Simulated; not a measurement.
**SiH$_{2}$Br$_{2}$O: geometry relaxation**

The run: geometry relaxation of SiH$_{2}$Br$_{2}$O. Method and program: RKS wB97X-V/def2-SVP.

Figures and captions count atoms from 1; the log counts them from 0 in places.

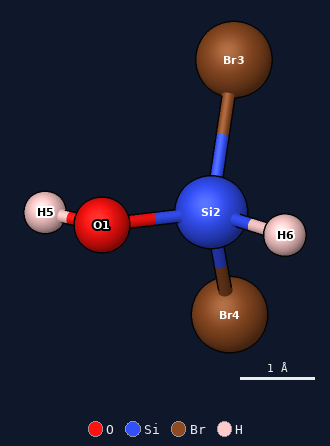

**Figure 1.** The structure as given in the input (ball-and-stick view, seen at a tilt; atoms are numbered from 1 in the order of the input). Bond lengths as drawn: Br–Si 2.24 Å, H–O 0.97 Å, H–Si 1.49 Å and O–Si 1.66 Å.

Input
```yaml
crystal:
  periodic: [false, false, false]
  atoms:
    - { symbol: O, position_ang: [0.501892, 1.252898, -0.348792] }
    - { symbol: Si, position_ang: [0.02475, -0.186631, 0.327634] }
    - { symbol: Br, position_ang: [0.960406, -1.930006, -0.715243] }
    - { symbol: Br, position_ang: [-2.195564, -0.438136, 0.231378] }
    - { symbol: H, position_ang: [0.283586, 1.389716, -1.288619] }
    - { symbol: H, position_ang: [0.46703, -0.151842, 1.747543] }
basis:
  gaussian: { orbitals: def2-SVP }
hamiltonian:
  xc: { name: wB97X-V }
output:
  forces: true
relax:
  f_tol: 0.003
  max_steps: 120
```

Run as:
```bash
dft run input.yaml --threads 1 --pin off --max-ram 2560MiB --backend cpu --events-out ev --progress --plain --runs-dir out
```

The program's output
```
The last accepted step is kept in [file] (removed where the run ends without a failure and the disk answers)
Engine: dft, aarch64-unknown-linux-gnu
Functional definition: wB97X-V
  parameter omega = 0.3/bohr
  parameter cx = 0.167
  parameter cx1 = 0.603
  parameter cx2 = 1.194
  parameter css0 = 0.556
  parameter css1 = -0.257
  parameter cos0 = 1.219
  parameter cos1 = -1.850
  parameter b = 6.0
  parameter c = 0.01
  exchange = spin_sum(e_x_unif_sr(omega)*poly(b97_u_x, 1 - cx, cx1, cx2)) + cx*exact_x_sr(omega) + exact_x_lr(omega)
  correlation = spin_sum(e_c_pw_same_spin*poly(b97_u_same, css0, css1))
      + integral(e_c_pw_opposite_spin*poly(b97_u_opposite, cos0, cos1)) + vv10(b, c)
1078 factors; integrals over basis functions are off by at most 2.2e-4 eV
315 factors; integrals over basis functions are off by at most 4.2e-7 eV
mean field evaluation 1: about -150014.4028 eV, gradient 4.2e1 eV
mean field evaluation 2: about -150013.9080 eV, gradient 4.7e1 eV
mean field evaluation 4: about -150017.7573 eV, gradient 1.2e0 eV
mean field evaluation 8: about -150017.7651 eV, gradient 1.7e-2 eV
mean field -150017.76513105 eV, -5513.0511828726 hartree, gradient 8.2e-6 eV, S^2 0.000000; 0 other end points of the search recorded, 0 dependent functions left out
the calculation of the forces begins
reference -150017.76512964 eV, -5513.0511828208 hartree; 47, 47 occupied and 59, 59 virtual orbitals, 1078 factors
relax step   1: F+E_penalty+E_count = -150017.76513105 eV  Δ(F+E_penalty+E_count) = +0.000e0 eV  max|allowed force component| = 4.682e-1 eV/Å  Δτ_max = 0.0000 Å  (26 SCF iters, accepted)
these checks for a lower state are left out or cut short: starts, cluster_reference, orbital_swaps, neighbouring_geometries, increment
1078 factors; integrals over basis functions are off by at most 2.1e-4 eV
315 factors; integrals over basis functions are off by at most 4.2e-7 eV
mean field evaluation 16: about -150017.7704 eV, gradient 2.6e0 eV
mean field -150017.78298109 eV, -5513.0518388494 hartree, gradient 2.9e-5 eV, S^2 0.000000; 0 other end points of the search recorded, 0 dependent functions left out
the calculation of the forces begins
reference -150017.78297969 eV, -5513.0518387980 hartree; 47, 47 occupied and 59, 59 virtual orbitals, 1078 factors
relax step   2: F+E_penalty+E_count = -150017.78298109 eV  Δ(F+E_penalty+E_count) = -1.785e-2 eV  max|allowed force component| = 2.602e-1 eV/Å  Δτ_max = 0.0347 Å  (27 SCF iters, accepted)
these checks for a lower state are left out or cut short: starts, cluster_reference, orbital_swaps, neighbouring_geometries, increment
1078 factors; integrals over basis functions are off by at most 2.1e-4 eV
315 factors; integrals over basis functions are off by at most 4.2e-7 eV
mean field -150017.78506003 eV, -5513.0519152493 hartree, gradient 2.6e-5 eV, S^2 0.000000; 0 other end points of the search recorded, 0 dependent functions left out
the calculation of the forces begins
reference -150017.78505863 eV, -5513.0519151978 hartree; 47, 47 occupied and 59, 59 virtual orbitals, 1078 factors
relax step   3: F+E_penalty+E_count = -150017.78506003 eV  Δ(F+E_penalty+E_count) = -2.079e-3 eV  max|allowed force component| = 1.429e-1 eV/Å  Δτ_max = 0.0091 Å  (27 SCF iters, accepted)
these checks for a lower state are left out or cut short: starts, cluster_reference, orbital_swaps, neighbouring_geometries, increment
1078 factors; integrals over basis functions are off by at most 2.1e-4 eV
315 factors; integrals over basis functions are off by at most 4.2e-7 eV
mean field -150017.78561684 eV, -5513.0519357115 hartree, gradient 2.0e-5 eV, S^2 0.000000; 0 other end points of the search recorded, 0 dependent functions left out
the calculation of the forces begins
reference -150017.78561544 eV, -5513.0519356600 hartree; 47, 47 occupied and 59, 59 virtual orbitals, 1078 factors
relax step   4: F+E_penalty+E_count = -150017.78561684 eV  Δ(F+E_penalty+E_count) = -5.568e-4 eV  max|allowed force component| = 5.163e-2 eV/Å  Δτ_max = 0.0038 Å  (25 SCF iters, accepted)
these checks for a lower state are left out or cut short: starts, cluster_reference, orbital_swaps, neighbouring_geometries, increment
1078 factors; integrals over basis functions are off by at most 2.1e-4 eV
315 factors; integrals over basis functions are off by at most 4.2e-7 eV
mean field evaluation 32: about -150017.7811 eV, gradient 6.4e-1 eV
mean field -150017.78615880 eV, -5513.0519556282 hartree, gradient 2.4e-5 eV, S^2 0.000000; 0 other end points of the search recorded, 0 dependent functions left out
the calculation of the forces begins
reference -150017.78615740 eV, -5513.0519555767 hartree; 47, 47 occupied and 59, 59 virtual orbitals, 1078 factors
relax step   5: F+E_penalty+E_count = -150017.78615880 eV  Δ(F+E_penalty+E_count) = -5.420e-4 eV  max|allowed force component| = 3.777e-2 eV/Å  Δτ_max = 0.0125 Å  (27 SCF iters, accepted)
these checks for a lower state are left out or cut short: starts, cluster_reference, orbital_swaps, neighbouring_geometries, increment
1078 factors; integrals over basis functions are off by at most 2.1e-4 eV
315 factors; integrals over basis functions are off by at most 4.2e-7 eV
mean field -150017.78624056 eV, -5513.0519586330 hartree, gradient 9.9e-6 eV, S^2 0.000000; 0 other end points of the search recorded, 0 dependent functions left out
the calculation of the forces begins
reference -150017.78623916 eV, -5513.0519585815 hartree; 47, 47 occupied and 59, 59 virtual orbitals, 1078 factors
relax step   6: F+E_penalty+E_count = -150017.78624056 eV  Δ(F+E_penalty+E_count) = -8.177e-5 eV  max|allowed force component| = 3.921e-3 eV/Å  Δτ_max = 0.0051 Å  (25 SCF iters, accepted)
these checks for a lower state are left out or cut short: starts, cluster_reference, orbital_swaps, neighbouring_geometries, increment
1078 factors; integrals over basis functions are off by at most 2.1e-4 eV
315 factors; integrals over basis functions are off by at most 4.2e-7 eV
mean field -150017.78624121 eV, -5513.0519586568 hartree, gradient 1.6e-5 eV, S^2 0.000000; 0 other end points of the search recorded, 0 dependent functions left out
the calculation of the forces begins
reference -150017.78623981 eV, -5513.0519586052 hartree; 47, 47 occupied and 59, 59 virtual orbitals, 1078 factors
relax step   7: F+E_penalty+E_count = -150017.78624121 eV  Δ(F+E_penalty+E_count) = -6.457e-7 eV  max|allowed force component| = 3.645e-4 eV/Å  Δτ_max = 0.0003 Å  (20 SCF iters, accepted)
```

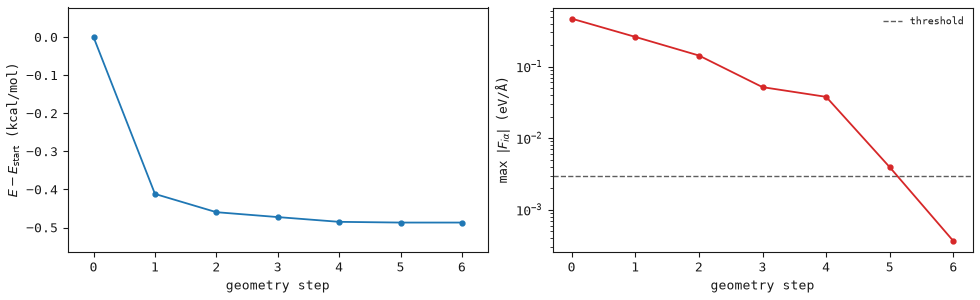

**Figure 2.** Progress of the relaxation, step by step (the first geometry is step 0 here and step 1 in the log).

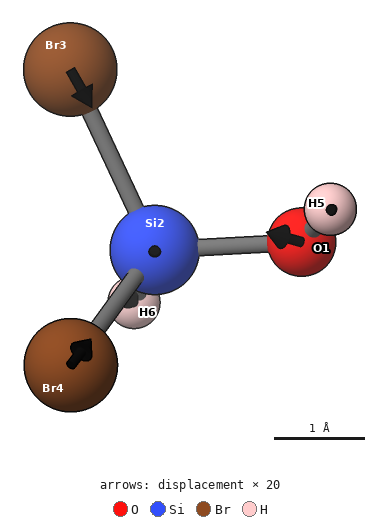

**Figure 3.** The starting structure with the displacements as black arrows, magnified 20 times (ball-and-stick view, seen at an oblique angle). The two geometries are laid on each other by the best rigid fit. After 6 geometry steps the energy has fallen by 0.49 kcal/mol. The largest force component goes from 0.47 to 0.00036 eV/Å. The largest moves after the best rigid fit, 0.025 Å, are those of O1, Br3 and Br4. By element the largest moves are Br 0.025 Å, O 0.025 Å, H 0.013 Å, Si 0.005 Å. Distances before and after: Si2–Br3 2.237 → 2.214 Å, O1–Si2 1.661 → 1.643 Å, Si2–H6 1.488 → 1.472 Å, O1–H5 0.975 → 0.964 Å. Among the angles that change: Si2–O1–H5 116.8° → 119.2°. (Atoms are counted from 1 in the order of the input.)

```
1078 factors; integrals over basis functions are off by at most 2.1e-4 eV
315 factors; integrals over basis functions are off by at most 4.2e-7 eV
mean field -150017.78624121 eV, -5513.0519586568 hartree, gradient 1.6e-5 eV, S^2 0.000000; 1 other end points of the search recorded, 0 dependent functions left out
the calculation of the forces begins
reference -150017.78623981 eV, -5513.0519586052 hartree; 47, 47 occupied and 59, 59 virtual orbitals, 1078 factors
Total energy: -150017.78623981 eV, -5513.0519586052 hartree
Atom 0 at     0.489629     1.232330    -0.356492 Å, force     0.000069    -0.000111     0.000364 eV/Å
Atom 1 at     0.026454    -0.185648     0.332701 Å, force     0.000002    -0.000070    -0.000178 eV/Å
Atom 2 at     0.949641    -1.909121    -0.706048 Å, force    -0.000091     0.000055     0.000055 eV/Å
Atom 3 at    -2.171085    -0.434617     0.230425 Å, force     0.000132    -0.000028     0.000030 eV/Å
Atom 4 at     0.286419     1.392127    -1.285691 Å, force    -0.000065     0.000058    -0.000222 eV/Å
Atom 5 at     0.461041    -0.159073     1.739006 Å, force    -0.000046     0.000096    -0.000050 eV/Å
Dipole moment:     0.037007     0.169714    -0.143989 e Å
```

Trajectory as extended XYZ (Å, eV, eV/Å), 7 frames, from step=1 to step=7
```
6
Properties=species:S:1:pos:R:3:forces:R:3 step=1 energy=-150017.76513
O     0.5019    1.2529   -0.3488   -0.3215  -0.4682  -0.3347
Si    0.0248   -0.1866    0.3276    0.0871   0.1644   0.0341
Br    0.9604   -1.9300   -0.7152   -0.1849   0.3254   0.1596
Br   -2.1956   -0.4381    0.2314    0.4029   0.0465  -0.0170
H     0.2836    1.3897   -1.2886    0.1244  -0.0156   0.4371
H     0.4670   -0.1518    1.7475   -0.1081  -0.0526  -0.2791
6
Properties=species:S:1:pos:R:3:forces:R:3 step=2 energy=-150017.78298
O     0.4956    1.2424   -0.3542   -0.1237  -0.2602   0.0029
Si    0.0298   -0.1838    0.3410    0.0928   0.2546  -0.0960
Br    0.9412   -1.9012   -0.7137    0.0422  -0.0284   0.0054
Br   -2.1645   -0.4336    0.2178   -0.0390   0.0113   0.0302
H     0.2753    1.3712   -1.2874    0.0469   0.0242   0.1170
H     0.4646   -0.1590    1.7504   -0.0193  -0.0016  -0.0595
6
Properties=species:S:1:pos:R:3:forces:R:3 step=3 energy=-150017.78506
O     0.4939    1.2390   -0.3531   -0.0672  -0.1429  -0.0024
Si    0.0281   -0.1843    0.3354    0.0490   0.1181  -0.0186
Br    0.9497   -1.9025   -0.7108    0.0102  -0.0147  -0.0027
Br   -2.1682   -0.4288    0.2246   -0.0180  -0.0027   0.0055
H     0.2772    1.3729   -1.2844    0.0283   0.0473   0.0196
H     0.4614   -0.1603    1.7423   -0.0023  -0.0051  -0.0014
6
Properties=species:S:1:pos:R:3:forces:R:3 step=4 energy=-150017.78562
O     0.4929    1.2364   -0.3536   -0.0323  -0.0516  -0.0200
Si    0.0275   -0.1837    0.3334    0.0155   0.0157   0.0215
Br    0.9524   -1.9035   -0.7092   -0.0027  -0.0056  -0.0027
Br   -2.1700   -0.4282    0.2274   -0.0024  -0.0039  -0.0022
H     0.2789    1.3762   -1.2839    0.0199   0.0465  -0.0077
H     0.4604   -0.1612    1.7398    0.0020  -0.0010   0.0111
6
Properties=species:S:1:pos:R:3:forces:R:3 step=5 energy=-150017.78616
O     0.4904    1.2328   -0.3557   -0.0081  -0.0334   0.0284
Si    0.0265   -0.1862    0.3336    0.0110   0.0378  -0.0227
Br    0.9507   -1.9072   -0.7073   -0.0001  -0.0084  -0.0002
Br   -2.1709   -0.4322    0.2291   -0.0045  -0.0049   0.0018
H     0.2842    1.3875   -1.2847   -0.0006   0.0143  -0.0249
H     0.4613   -0.1587    1.7389    0.0023  -0.0054   0.0176
6
Properties=species:S:1:pos:R:3:forces:R:3 step=6 energy=-150017.78624
O     0.4895    1.2323   -0.3564    0.0001   0.0004  -0.0017
Si    0.0263   -0.1857    0.3327    0.0019   0.0019   0.0039
Br    0.9497   -1.9090   -0.7062    0.0001  -0.0012  -0.0005
Br   -2.1711   -0.4345    0.2304   -0.0009  -0.0007   0.0000
H     0.2866    1.3919   -1.2857    0.0002   0.0004   0.0006
H     0.4611   -0.1590    1.7390   -0.0013  -0.0008  -0.0023
6
Properties=species:S:1:pos:R:3:forces:R:3 step=7 energy=-150017.78624
O     0.4896    1.2323   -0.3565    0.0001  -0.0001   0.0004
Si    0.0265   -0.1856    0.3327    0.0000  -0.0001  -0.0002
Br    0.9496   -1.9091   -0.7060   -0.0001   0.0001   0.0001
Br   -2.1711   -0.4346    0.2304    0.0001   0.0000   0.0000
H     0.2864    1.3921   -1.2857   -0.0001   0.0001  -0.0002
H     0.4610   -0.1591    1.7390    0.0000   0.0001  -0.0001
```

Key numbers

| quantity | value |
| --- | --- |
| outcome | converged |
| total energy | −150017.7862 eV |
| mean-field energy | −150017.7862 eV |
| largest force (length of the vector) at the end | under 0.001 eV/Å |
| hardware | 1 thread of Arm Neoverse N1, 98 GiB of memory available, shared host |
| wall time | 3.2 min |
| peak memory | 0.37 GiB |
